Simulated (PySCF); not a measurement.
# C7H14 (2,4-dimethyl-1-pentene) at 4 levels

We compute a comparison of 4 runs (B2PLYP/def2-SVP, CAM-B3LYP/def2-SVP, M06-2X/def2-SVP, wB97X/def2-SVP) of C7H14 (2,4-dimethyl-1-pentene). The job is set up through a Python script.

The calculation is run with PySCF 2.14.0.

## Step 1: Starting point

C7H14: 21 atoms, total charge 0, spin state singlet. SMILES: `C=C(C)CC(C)C`. The coordinates come from a PBE0-D4/def2-TZVP relaxation. This is one conformer, not always the lowest.

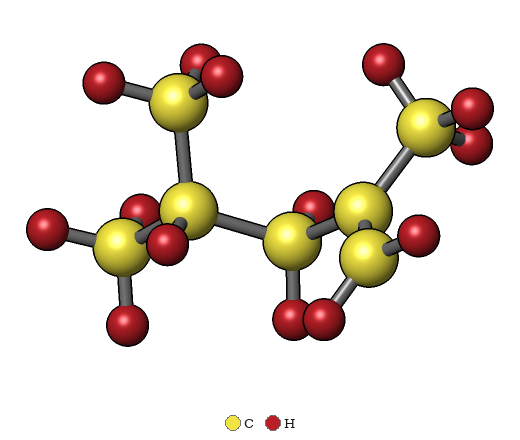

The structure, seen from a chosen angle (carbon yellow, hydrogen red).

## Step 2: The energy at B2PLYP/def2-SVP (run 1)

The input, input.py:

```python
# 2,4-dimethyl-1-pentene
from pyscf import gto, dft, mp

mol = gto.Mole()
mol.atom = '''
C      0.997794    -3.943594    -2.130969
C      1.080356    -1.432809    -2.143800
C      3.351373    -0.016554    -3.050963
C     -1.124727     0.123890    -1.236164
C     -1.400363     0.235535     1.646273
C     -3.729356     1.760866     2.359569
C      0.946998     1.283048     2.930568
H      2.593630    -5.074085    -2.743542
H     -0.673291    -4.956393    -1.508039
H      4.041935     1.292308    -1.606211
H      4.888873    -1.285845    -3.575815
H      2.867924     1.137029    -4.700354
H     -2.876843    -0.644245    -2.022555
H     -0.955219     2.059386    -1.957397
H     -1.667211    -1.712167     2.304804
H     -5.435192     0.988610     1.486931
H     -4.012909     1.779593     4.405367
H     -3.538059     3.724405     1.736280
H      0.693945     1.352893     4.979183
H      2.606594     0.119374     2.542608
H      1.343765     3.208736     2.284244
'''
mol.verbose = 3
mol.max_memory = 1860
mol.basis = 'def2-svp'
mol.unit = 'bohr'
mol.charge = 0
mol.build()

calc0 = dft.RKS(mol)
calc0.xc = '0.53*HF + 0.47*B88, 0.73*LYP'
calc0.conv_tol = 1e-10
calc0.grids.level = 5
calc0.kernel()
if not calc0.converged:
    calc0 = calc0.newton().run(calc0.mo_coeff, calc0.mo_occ)

pt = mp.MP2(calc0, frozen=7).run()
energy = calc0.e_tot + 0.27 * pt.e_corr
print('PT2 part  %.8f' % (0.27 * pt.e_corr))
print(f'total energy: {energy:.8f} hartree')
```

Started as:

```bash
OMP_NUM_THREADS=1 python input.py
```

The program printed:

```text
converged SCF energy = -274.295263306909
E(RMP2) = -275.508977313348  E_corr = -1.21371400643933
E(SCS-RMP2) = -275.508557012596  E_corr = -1.21329370568766
PT2 part  -0.32770278
total energy: -274.62296609 hartree
```

Run time: 82 s. Hardware: 1 thread of Intel Xeon at 2.70GHz, shared host; peak memory 1.4 GiB.

## Step 3: The energy at CAM-B3LYP/def2-SVP (run 2)

The input, geometry.xyz:

```xyz
21
C7H14
C      0.528010    -2.086860    -1.127660
C      0.571700    -0.758210    -1.134450
C      1.773470    -0.008760    -1.614500
C     -0.595180     0.065560    -0.654150
C     -0.741040     0.124640     0.871170
C     -1.973490     0.931810     1.248630
C      0.501130     0.678960     1.550790
H      1.372490    -2.685090    -1.451820
H     -0.356290    -2.622810    -0.798020
H      2.138900     0.683860    -0.849970
H      2.587080    -0.680440    -1.892240
H      1.517640     0.601690    -2.487320
H     -1.522360    -0.340920    -1.070290
H     -0.505480     1.089780    -1.035810
H     -0.882250    -0.906040     1.219650
H     -2.876180     0.523150     0.786850
H     -2.123540     0.941720     2.331220
H     -1.872260     1.970870     0.918800
H      0.367220     0.715920     2.634870
H      1.379350     0.063170     1.345490
H      0.711090     1.697990     1.208770
```

The input, run.py:

```python
# 2,4-dimethyl-1-pentene
from pyscf import gto, dft

molecule = gto.M(
    atom='geometry.xyz',
    verbose=3,
    spin=0,
    basis='def2-svp',
    max_memory=1860,
)

mf = dft.RKS(molecule)
mf.xc = 'cam-b3lyp'
mf.grids.level = 5
mf.conv_tol = 1e-10
mf.kernel()
if not mf.converged:
    mf = mf.newton().run(mf.mo_coeff, mf.mo_occ)

e_tot = mf.e_tot
print(f'total energy: {e_tot:.8f} hartree')
```

Started as:

```bash
OMP_NUM_THREADS=1 python run.py
```

The program printed:

```text
converged SCF energy = -274.785490030677
total energy: -274.78549003 hartree
```

It took 2.7 min on 1 thread of Intel Xeon at 2.70GHz, shared host; peak memory 1.4 GiB.

Run 3 isn't shown in full; the table further down has it.

## Step 4: A single-point energy at wB97X/def2-SVP (run 4)

The input, calc.py:

```python
from pyscf import gto, dft

system = gto.Mole()
system.atom = '''
C      0.997794    -3.943594    -2.130969
C      1.080356    -1.432809    -2.143800
C      3.351373    -0.016554    -3.050963
C     -1.124727     0.123890    -1.236164
C     -1.400363     0.235535     1.646273
C     -3.729356     1.760866     2.359569
C      0.946998     1.283048     2.930568
H      2.593630    -5.074085    -2.743542
H     -0.673291    -4.956393    -1.508039
H      4.041935     1.292308    -1.606211
H      4.888873    -1.285845    -3.575815
H      2.867924     1.137029    -4.700354
H     -2.876843    -0.644245    -2.022555
H     -0.955219     2.059386    -1.957397
H     -1.667211    -1.712167     2.304804
H     -5.435192     0.988610     1.486931
H     -4.012909     1.779593     4.405367
H     -3.538059     3.724405     1.736280
H      0.693945     1.352893     4.979183
H      2.606594     0.119374     2.542608
H      1.343765     3.208736     2.284244
'''
system.unit = 'bohr'
system.max_memory = 1860
system.basis = 'def2-svp'
system.verbose = 3
system.build()

calc0 = dft.RKS(system, xc='wb97x')
calc0.conv_tol = 1e-10
calc0.grids.level = 5
calc0.kernel()
if not calc0.converged:
    calc0 = calc0.newton().run(calc0.mo_coeff, calc0.mo_occ)

etot = calc0.e_tot
print('E(%s) = %.9f' % ('WB97X', etot))
```

Started as:

```bash
OMP_NUM_THREADS=1 python calc.py
```

The program printed:

```text
converged SCF energy = -274.893163924549
E(WB97X) = -274.893163925
```

It took 2.6 min on 1 thread of Intel Xeon at 2.70GHz, shared host; peak memory 1.4 GiB.

## Step 5: The series

```tsv
run	level	frozen core orbitals	energy (Eh)	dipole moment (D)	HOMO energy (eV)	LUMO energy (eV)	wall time
1	B2PLYP/def2-SVP	7	-274.622966	0.43	-7.78	2.16	82 s
2	CAM-B3LYP/def2-SVP	–	-274.785490	0.44	-8.20	1.87	2.7 min
3	M06-2X/def2-SVP	–	-274.804690	0.42	-8.09	1.57	2.6 min
4	wB97X/def2-SVP	–	-274.893164	0.44	-9.26	2.89	2.6 min
```

## Step 6: Summary of results

| quantity | value |
| --- | --- |
| run 4: total energy | -274.89316 Eh |
| run 4: dipole moment | 0.44 D |
| run 4: HOMO energy | -9.26 eV |
| run 4: LUMO energy | 2.89 eV |
| run 4: HOMO–LUMO gap | 12.15 eV |

The dipole moment (its size) runs from 0.42 D (M06-2X/def2-SVP) to 0.44 D (CAM-B3LYP/def2-SVP). The HOMO–LUMO gap runs from 9.66 eV (M06-2X/def2-SVP) to 12.15 eV (wB97X/def2-SVP). Totals of different functionals can't be ranked against each other. All runs together took 9.2 min, the longest 2.7 min.
